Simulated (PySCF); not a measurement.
```yaml
atoms:
  - { symbol: C, position_ang: [-2.0398, -0.3934, -0.7263] }
  - { symbol: C, position_ang: [-0.5501, -0.5813, -0.4973] }
  - { symbol: C, position_ang: [-0.1610, -1.0720, 0.9040] }
  - { symbol: P, position_ang: [1.3530, 0.0307, 0.9552] }
  - { symbol: C, position_ang: [2.5422, -1.0568, 0.0305] }
  - { symbol: C, position_ang: [0.3302, 0.6842, -0.4860] }
  - { symbol: Si, position_ang: [-0.4820, 2.3275, 0.0188] }
  - { symbol: H, position_ang: [-2.4648, 0.2696, 0.0238] }
  - { symbol: H, position_ang: [-2.2237, 0.0339, -1.7098] }
  - { symbol: H, position_ang: [-2.5511, -1.3532, -0.6667] }
  - { symbol: H, position_ang: [-0.1797, -1.2814, -1.2538] }
  - { symbol: H, position_ang: [-0.8798, -0.7506, 1.6592] }
  - { symbol: H, position_ang: [0.0144, -2.1419, 1.0143] }
  - { symbol: H, position_ang: [2.9646, -1.7796, 0.7277] }
  - { symbol: H, position_ang: [3.3515, -0.4344, -0.3493] }
  - { symbol: H, position_ang: [2.0696, -1.5825, -0.7961] }
  - { symbol: H, position_ang: [0.9100, 0.8268, -1.4014] }
  - { symbol: H, position_ang: [-1.1660, 2.1953, 1.3069] }
  - { symbol: H, position_ang: [-1.4350, 2.7556, -1.0091] }
  - { symbol: H, position_ang: [0.5923, 3.3140, 0.1440] }
```

Geometry: GFN2-xTB.

Method: PySCF 2.14.0, PBE0/pcSseg-1, SCF density, gas phase, non-relativistic.

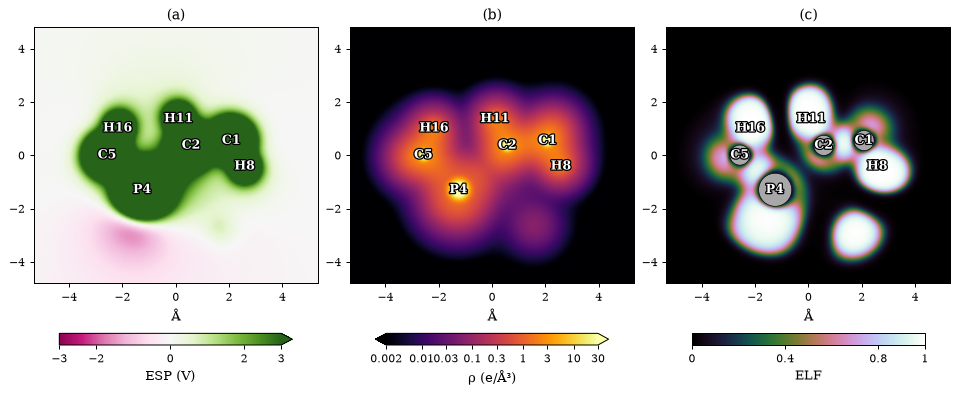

C₅H₁₃PSi. (a) electrostatic potential; (b) total electron density; (c) electron localisation function on the plane of atoms C1, C2 and H11. Grey discs cover the atomic cores in the ELF map.

What does the map show?

- Atoms in the plane: C, P and H.
- C–C (1.52 Å): ρ is about 1.7 e/Å³ halfway; the ELF peaks at about 0.95 between the atoms; a covalent bond.
- C–P (1.86 Å): ρ at the midpoint is about 1.1 e/Å³; the ELF peaks at about 0.95 between the atoms, as expected for localised, covalent bonding.
- C–H (1.09 Å): ρ is about 2 e/Å³ halfway; the ELF climbs to about 1 towards the hydrogen, as it does in any bond to H: an ordinary covalent bond to hydrogen.
- The ELF also peaks beside P4, away from the bonds: lone-pair regions.
- Outside the dense part of the molecule the potential is most negative (−1.5 V) near P4.

Time and hardware: the PBE0/pcSseg-1 NMR shielding run behind this (20 atoms in its input) needed 42 s (wall time) on one thread of Arm Neoverse V1, with a peak memory of 0.92 GiB. The host was shared, so the time is rough.
